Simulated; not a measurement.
# ReB: one candidate of a structure search

Aim: relax a trial structure of ReB and see where it ends.

Computed with an electronic-structure code (DFT PBE, scalar-relativistic, plane waves, PAW, unless a step's input says otherwise).

## Step 1: The structure to begin with

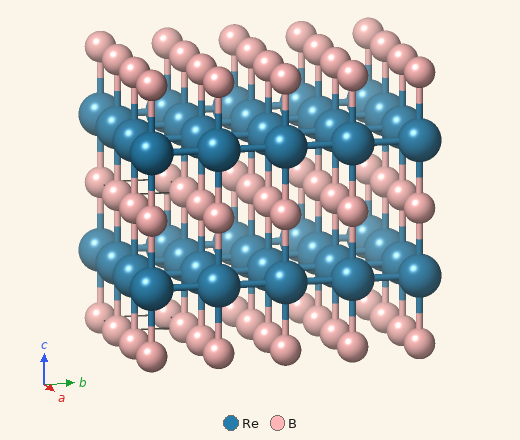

The starting structure, seen slightly off an axis (rhenium blue, boron pink). 3×4×2 cells are drawn. Atoms on the faces are drawn again on the opposite ones.

Structure file:

```
Re B
1.0
     1.92110    0.00000    0.00000
     0.00000    1.92110    0.00000
     0.00000    0.00000    3.84220
Re B
1 1
Direct
  0.00000 0.00000 0.50000
  0.00000 0.00000 0.00000
```

The cell is invented: ordered superstructure of sc (P4/mmm, No. 123). The dimensions are guesses.

## Step 2: The guess as it stands, on a coarse mesh

input.yaml reads:

```yaml
crystal:
  lattice:
    - [1.9210976, 0.0, 0.0]
    - [0.0, 1.9210976, 0.0]
    - [0.0, 0.0, 3.84219521]
  atoms:
    - { symbol: Re, position: [0.0, 0.0, 0.5] }
    - { symbol: B, position: [0.0, 0.0, 0.0] }
basis:
  ecutwfc: 420
kpoints:
  mp_grid: { grid: [8, 8, 4] }
hamiltonian:
  xc: pbe
scf:
  occupations: { method: gaussian, width: 0.1 }
  lower_state_search: "off"
output:
  forces: true
  stress: true
  eigenvalues: true
```

On the command line:

```bash
dft run input.yaml --threads 1 --pin off --max-ram 2048MiB --backend cpu --events-out ev --progress --plain --runs-dir out
```

The session goes on with these runs: rough relaxation on the coarse mesh; relaxation on the finer mesh.

Q: Predict the outcome of this session. Wanted: conventional cell; volume; energy over the elements; gap on the mesh.

The runs gave:

| quantity | value |
| --- | --- |
| symmetry at the end (tolerance 0.05 Å) | space group P4/mmm (No. 123) |
| conventional cell | a = 2.535 Å, b = 2.535 Å, c = 4.302 Å, α = 90.00°, β = 90.00°, γ = 90.00° |
| volume | 13.82 Å³/atom |
| energy over the elements | +1.51 eV/atom |
| gap on the mesh | none (metal) |

**Reading.** The space group P4/mmm (No. 123) is kept, and the volume per atom grows by 94.9 % from the first guess. With a positive formation energy it can't be a ground state. No finished test with a distortion of lower symmetry is shown, so the end may be a saddle point. Spin-orbit coupling is left out for Re.

Wall times with 2 atoms in the input, where recorded: PBE single point, 1.7 s; PBE cell relaxation (2 runs), 16 to 57 s each. They ran on one thread of Arm Neoverse V1. The times give a sense of scale, and aren't a controlled comparison. The hosts were shared, and the program was a development build.
